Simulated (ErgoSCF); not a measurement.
**HF (hydrogen fluoride): levels of theory compared**

Aim: a comparison of 6 runs (HF/STO-3G, HF/3-21G, HF/def2-SVP, HF/Turbomole-TZP, B3LYP/pcseg-1, PBE0/def2-SVP) of HF (hydrogen fluoride). 

The results are computed with ErgoSCF 3.8.

4 further runs of the same task are left out: 2 that didn't finish, 2 set aside as unsound or not needed.

### 1 The molecule

HF has 2 atoms, charge 0, and is taken as a singlet. SMILES: `F`. The shape is that of a PBE0-D4/def2-TZVP optimisation.

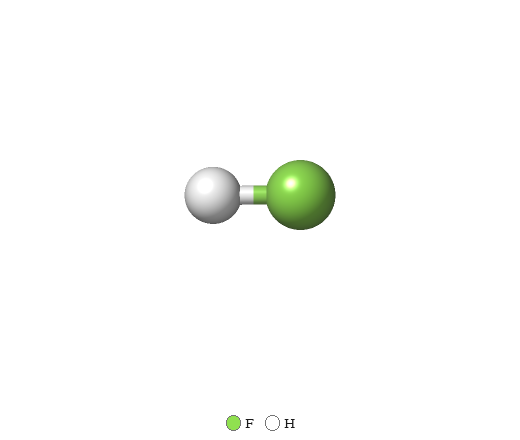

The structure, seen from a chosen angle (fluorine green, hydrogen white).

### 2 The energy at HF/STO-3G (run 1)

job.ego reads:

```
set_nthreads("env")
molecule_inline
F   -0.73699319   0.27325440  -0.37114221
H    0.73699319  -0.27325440   0.37114221
EOF
scf.max_number_of_iterations = 120
scf.use_diagonalization = 1
scf.output_mulliken_pop = 1
basis = "STO-3G"
charge = 0
tmpdir = "."
run "HF"
```

The basis set STO-3G is read from a file made from the Basis Set Exchange's data (not shown).

The run is started by

```sh
$ ergo job.ego
```

Output:

```text
INMA ERGO version 3.8
INMA reading input from file job.ego
INMA F (charge=9.0) -0.736993 0.273254 -0.371142
INMA H (charge=1.0) 0.736993 -0.273254 0.371142
INMA  max_number_of_iterations := 120
INMA  use_diagonalization := 1
INMA  output_mulliken_pop := 1
INMA  basis := STO-3G
INMA Basis really set to STO-3G
INMA  charge := 0
INMA running HF
INMA Running HF
INSC SCF_general constructor, number of basis functions: 6
INSC Min internuclear distance:      1.73847 a.u.  =      0.91996 Angstrom
INSC Max internuclear distance:      1.73847 a.u.  =      0.91996 Angstrom
INSC Euclidean norm of overlap matrix =          1.61552609796  (acc 1.49e-08)
INSC Euclidean norm of invCholFactor after truncation =          1.55206242026
INSC Beginning of SCF cycle 1
INSC nuclearEnergy, energy_2el, energy = 5.176952, 41.675975, -92.169371
INSC Energy   1 =        -92.16937081394
INSC maxabs FDS-SDF is     10.3
INDE E_HOMO =         -0.74207038628
INDE E_LUMO =          0.41952632903
INSC Beginning of SCF cycle 2
INSC nuclearEnergy, energy_2el, energy = 5.176952, 47.682216, -98.459352
INSC Energy   2 =        -98.45935222425
INSC maxabs FDS-SDF is    0.303
INSC using DIIS to get combined Fock matrix, number of iters used for DIIS:  2
INDE E_HOMO =         -0.29876833713
INDE E_LUMO =          0.60991220898
INSC Beginning of SCF cycle 3
INSC nuclearEnergy, energy_2el, energy = 5.176952, 46.205370, -98.568439
INSC Energy   3 =        -98.56843861787  ( diff     -0.109086393620757 )
INSC maxabs FDS-SDF is   0.0413
INSC using DIIS to get combined Fock matrix, number of iters used for DIIS:  3
INDE E_HOMO =         -0.46195434568
INDE E_LUMO =          0.62783946392
INSC Beginning of SCF cycle 4
INSC nuclearEnergy, energy_2el, energy = 5.176952, 45.980056, -98.571071
INSC Energy   4 =        -98.57107093649  ( diff     -0.002632318620101 )
INSC maxabs FDS-SDF is  0.00462
INSC using DIIS to get combined Fock matrix, number of iters used for DIIS:  4
INDE E_HOMO =         -0.46371458435
INDE E_LUMO =          0.62491919785
INSC Beginning of SCF cycle 5
INSC nuclearEnergy, energy_2el, energy = 5.176952, 45.984185, -98.571096
INSC Energy   5 =        -98.57109635422  ( diff     -0.000025417731891 )
INSC maxabs FDS-SDF is   0.0004
INSC using DIIS to get combined Fock matrix, number of iters used for DIIS:  5
INDE E_HOMO =         -0.46407742364
INDE E_LUMO =          0.62597413195
INSC Beginning of SCF cycle 6
INSC nuclearEnergy, energy_2el, energy = 5.176952, 45.981973, -98.571097
INSC Energy   6 =        -98.57109654803  ( diff     -0.000000193810877 )
INSC maxabs FDS-SDF is 1.62e-05
INSC using DIIS to get combined Fock matrix, number of iters used for DIIS:  6
INDE E_HOMO =         -0.46406821888
INDE E_LUMO =          0.62593900182
INSC Beginning of SCF cycle 7
INSC nuclearEnergy, energy_2el, energy = 5.176952, 45.982058, -98.571097
INSC Energy   7 =        -98.57109654829  ( diff     -0.000000000254715 )
INSC maxabs FDS-SDF is 1.17e-07
RESC CONVERGED after   7 iterations.
RESC FINAL ENERGY:        -98.57109654829
TISC Main SCF loop took      0.03 usr cpu s       0.01 sys cpu s       0.03 wall s
INSC SCF: dipole_moment_x [atomic units] =       0.42885319
INSC SCF: dipole_moment_y [atomic units] =      -0.15900557
INSC SCF: dipole_moment_z [atomic units] =       0.21596606
INSC Sum of Mulliken charges (electrons):      10.0000000
INSC Mulliken charge of atom 0 =      -0.2095215
INSC Mulliken charge of atom 1 =       0.2095215
INSC Sum of Mulliken atomic charges:       0.0000000
```

Wall time 0.32 s (1 thread of Arm Neoverse V2, shared host); peak memory 0.26 GiB.

### 3 A single-point energy at HF/3-21G (run 2)

job.ego reads:

```
# HF on FH
set_nthreads("env")
molecule_inline
F  -0.73699319 0.27325440 -0.37114221
H  0.73699319 -0.27325440 0.37114221
EOF
scf.output_mulliken_pop = 1
scf.use_diagonalization = 1
basis = "3-21G"
tmpdir = "."
scf.max_number_of_iterations = 120
run "HF"
```

The basis set 3-21G is read from a file made from the Basis Set Exchange's data (not shown).

The run is started by

```sh
$ ergo job.ego
```

Output:

```text
[...]
INSC SCF_general constructor, number of basis functions: 11
[...]
INSC Energy   1 =        -67.88179923916
[...]
INDE E_LUMO =          0.26859584870
[...]
INSC Energy  10 =        -99.45987957871  ( diff     -0.000000000000114 )
[...]
RESC CONVERGED after  10 iterations.
RESC FINAL ENERGY:        -99.45987957871
[...]
INSC SCF: dipole_moment_x [atomic units] =       0.71983808
INSC SCF: dipole_moment_y [atomic units] =      -0.26689381
INSC SCF: dipole_moment_z [atomic units] =       0.36250307
[...]
```

Wall time 0.32 s (1 thread of Arm Neoverse V2, shared host); peak memory 0.26 GiB.

Run 3 isn't shown in full; the table further down has it.

### 4 The excited states at HF/Turbomole-TZP (run 4)

run.inp reads:

```
set_nthreads(1)
lr.max_iterations = 30
basis = "Turbomole-TZP"
scf.max_number_of_iterations = 150
scf.use_diagonalization = 1
scf.output_mulliken_pop = 1
tmpdir = "."
molecule_inline Angstrom
F       -0.390000       0.144600      -0.196400
H        0.390000      -0.144600       0.196400
EOF
get_excited_state "HF" 3
```

The run is started by

```sh
$ ergo run.inp
```

Output:

```text
[...]
INSC SCF_general constructor, number of basis functions: 26
[...]
INSC Energy   1 =        -46.66989506646
[...]
INDE E_LUMO =          0.13735204187
[...]
INSC Energy  11 =       -100.06063737310  ( diff     -0.000000000001251 )
[...]
RESC CONVERGED after  11 iterations.
RESC FINAL ENERGY:       -100.06063737310
[...]
INSC SCF: dipole_moment_x [atomic units] =       0.68882864
INSC SCF: dipole_moment_y [atomic units] =      -0.25539647
INSC SCF: dipole_moment_z [atomic units] =       0.34688704
[...]
```

Standard output:

```text
Inline main molecule with 2 atoms.
Step  1: ssize:   6 |r|=     0.196497 shift=  0.468812
Step  2: ssize:  12 |r|=    0.0976123 shift=  0.438735
Step  3: ssize:  18 |r|=     0.036119 shift=  0.436103
Step  4: ssize:  24 |r|=   0.00583084 shift=  0.435847
Step  5: ssize:  30 |r|=   0.00233262 shift=  0.586238
STATE 1 TRANSITION MOMENT:             0.149509 ENERGY            11.859887 eV
STATE 2 TRANSITION MOMENT:           -0.0812804 ENERGY            11.859887 eV
STATE 3 TRANSITION MOMENT:             0.690032 ENERGY            15.952329 eV
STATE 1 TRANSITION MOMENT:            0.0182219 ENERGY            11.859887 eV
STATE 2 TRANSITION MOMENT:            -0.304174 ENERGY            11.859887 eV
STATE 3 TRANSITION MOMENT:            -0.255843 ENERGY            15.952329 eV
STATE 1 TRANSITION MOMENT:            -0.283471 ENERGY            11.859887 eV
STATE 2 TRANSITION MOMENT:           -0.0625471 ENERGY            11.859887 eV
STATE 3 TRANSITION MOMENT:             0.347493 ENERGY            15.952329 eV
Eigenvalue  1:     0.435842816 Tran.Mom.:     0.320999354
Eigenvalue  2:     0.435842816 Tran.Mom.:     0.320999354
Eigenvalue  3:     0.586237260 Tran.Mom.:     0.813849524
```

Wall time 1.2 s (1 thread of Arm Neoverse V2, shared host); peak memory 0.26 GiB.

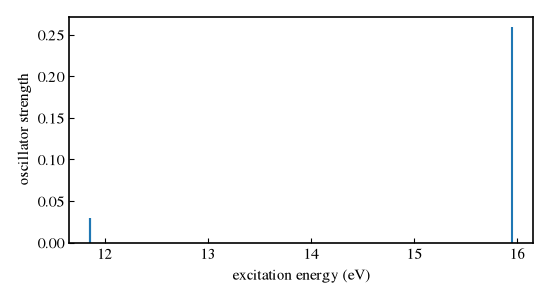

Vertical excitations as sticks.

The roots found:

```tsv
excited state	energy (eV)	strength
1	11.860	0.0299
2	11.860	0.0299
3	15.952	0.2589
```

Run 5 isn't shown in full; the table further down has it.

### 5 A single-point energy at PBE0/def2-SVP (run 6)

mol.xyz reads:

```xyz
2

F     -0.390000     0.144600    -0.196400
H      0.390000    -0.144600     0.196400
```

ergo.in reads:

```
set_nthreads("env")
XC.radint = 1e-11
scf.max_number_of_iterations = 120
tmpdir = "."
scf.output_mulliken_pop = 1
scf.use_diagonalization = 1
XC.angint = 41
basis = "def2-SVP"
charge = 0
XC.sparse_mode = 0
molecule "mol.xyz"
run "PBE0"
```

The basis set def2-SVP is read from a file made from the Basis Set Exchange's data (not shown).

The run is started by

```sh
$ ergo ergo.in
```

Output:

```text
[...]
INDF Weighted mixed functional:
[...]
INSC Energy   1 =        -46.78930956501
[...]
INDE E_LUMO =          0.06503514451
[...]
INSC Energy  14 =       -100.25836627300  ( diff     -0.000000000000625 )
[...]
RESC CONVERGED after  14 iterations.
RESC FINAL ENERGY:       -100.25836627300
[...]
INSC SCF: dipole_moment_x [atomic units] =       0.62072989
INSC SCF: dipole_moment_y [atomic units] =      -0.23014754
INSC SCF: dipole_moment_z [atomic units] =       0.31259321
[...]
```

It took 0.95 s on 1 thread of Arm Neoverse V2, shared host; peak memory 0.26 GiB.

### 6 Overview of the runs

```tsv
run	level	task	iteration cap	energy (Eh)	dipole moment (D)	wall time
1	HF/STO-3G	energy	120	-98.571097	1.29	0.32 s
2	HF/3-21G	energy	120	-99.459880	2.16	0.32 s
3	HF/def2-SVP	energy	120	-99.932364	1.99	0.54 s
4	HF/Turbomole-TZP	excited	150	-100.060637	2.06	1.2 s
5	B3LYP/pcseg-1	energy	120	-100.418883	1.89	0.93 s
6	PBE0/def2-SVP	energy	120	-100.258366	1.86	0.95 s
```

### 7 Results

```
            quantity          value
 run 6: total energy  -100.25837 Eh
run 6: dipole moment         1.86 D
```

**Reading.** The dipole moment (its size) runs from 1.29 D (HF/STO-3G) to 2.16 D (HF/3-21G). Totals of different functionals can't be ranked against each other. In run 1 the basis is minimal, so the values are rough. All runs together took 4.2 s, the longest 1.2 s.
